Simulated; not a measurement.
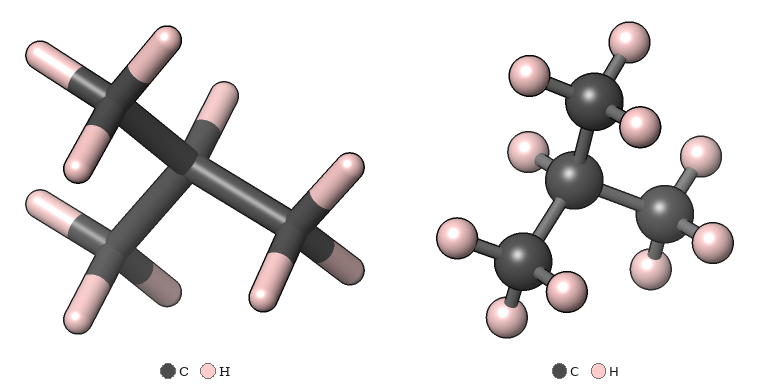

(Drawn from a calculation with the program.)

The same structure drawn twice, from different directions.

State: charge +1, doublet. Geometry: a fixed input geometry, not necessarily a minimum.

Describe the molecule.

The species is C₄H₁₀⁺. It is an open-shell species. Coordination: 4 C tetrahedral.
